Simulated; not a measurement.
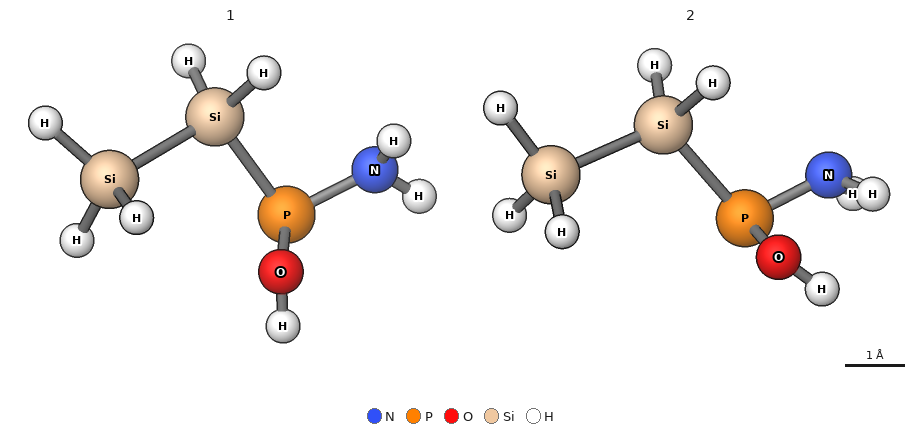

Two geometries of Si2PNH8O, drawn at one scale. One is the start of a relaxation, the other its converged end. A ball-and-stick model, seen at a tilt.

Level of theory: RKS PBE0-D4/def2-SVP. Set-up: no spin polarisation; force threshold 0.015 eV/Å; at most 40 steps.

### Which one is relaxed?

Structure 1 is the relaxed one. The run prepares an end point of a later path (inversion) calculation, from a guessed geometry. An H atom moves most after the best rigid fit: 1.52 Å. By element the largest moves are H 1.52 Å, O 0.74 Å, Si 0.34 Å, P 0.29 Å, N 0.16 Å. Near-neighbour distances that change, for instance: Si–Si 2.244 → 2.342 Å, O–P 1.621 → 1.697 Å, H–N 1.075 → 1.015 Å, N–P 1.646 → 1.694 Å. Among the angles between lasting bonds that change: N–P–O 92.5° → 107.0°, H–N–H 99.8° → 112.2°, P–N–H 111.2° → 121.3°. Groups turn about O–P by about 45°, P–Si by about 25°. Over 17 geometry steps the energy falls by 1.217 eV. Largest force component: 4.2 eV/Å at the start, 0.011 eV/Å at the end.

Run time: the PBE0-D4/def2-SVP relaxation behind this (13 atoms in its input) took 66 s on 2 threads of Arm Neoverse V2, with a peak memory of 0.29 GiB. The host was shared, so the time is rough. The program was a development build.
